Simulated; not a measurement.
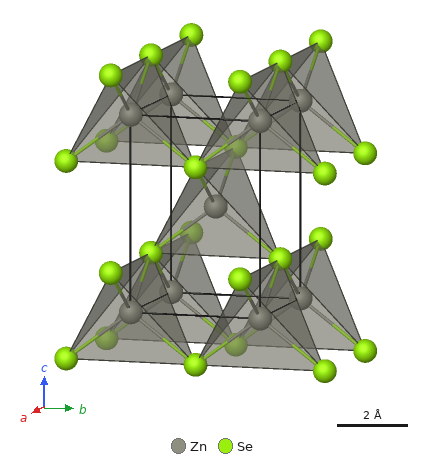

Drawn in the polyhedral manner and seen slightly off an axis. The conventional unit cell is drawn as a box. Some neighbours outside the box are added.

ZnSe, space group I-4m2 (No. 119), a = 3.93 Å, b = 3.93 Å, c = 5.80 Å, α = 90.00°, β = 90.00°, γ = 90.00°.

Theory: DFT, r2SCAN, plane waves, PAW. Numerical settings: a kinetic-energy cutoff of 500 eV, k-points about 0.32 Å⁻¹ apart, no spin polarisation.

How large a gap does the method give, if there is one?

A semiconductor at this level, with a gap of 1.88 eV, direct.

Give the high-frequency dielectric constant.

ε∞ averages 6.4.

Starting structure: a structure type filled with these elements by a generator (whether the compound takes this form wasn't checked). The cell was then strained or its atoms displaced on purpose. An electronic-structure calculation with the program was run on it.

Cost: the run behind this (2 atoms in its input) took 76 s on 2 threads of AMD EPYC 7R13 (Zen 3), with a peak memory of 1.1 GiB. The host was shared with other jobs. The program was a development build.
